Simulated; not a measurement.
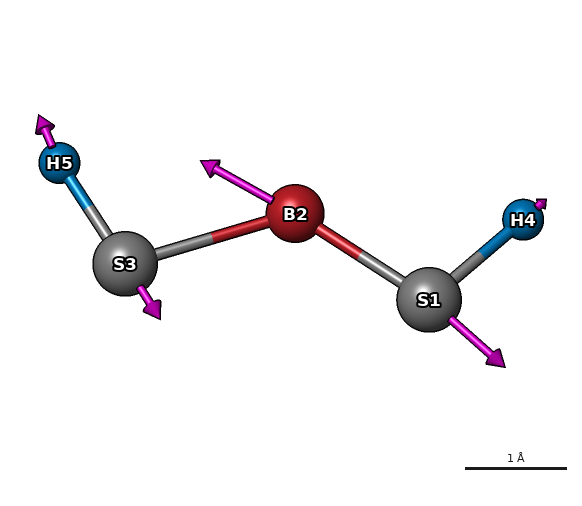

Arrows show the forces on the atoms, 0.2 Å of arrow for 1 eV/Å; forces under a tenth of the largest aren't drawn. Charge 0, doublet. Level of theory: PBE0-D4/def2-TZVPP.

On which atom is the force largest, and how large is it?

Answer. On B2: 4.30 eV/Å.

Along which bond is the force strongest?

Answer. S1–B2, now 1.634 Å: the forces push its atoms apart, so a first step downhill lengthens it.

List the force components in the frame of the picture (x right, y up, z towards the viewer), in eV/Å.

```csv
atom,Fx,Fy,Fz
S1,2.78,−2.47,1.14
B2,−3.64,2.03,−1.02
S3,1.06,−1.67,0.80
H4,0.51,0.46,−0.20
H5,−0.71,1.65,−0.72
```

The PBE0-D4/def2-TZVPP run behind this (5 atoms in its input) took 2 s of wall time on 4 threads (processor not recorded). The program was a development build.
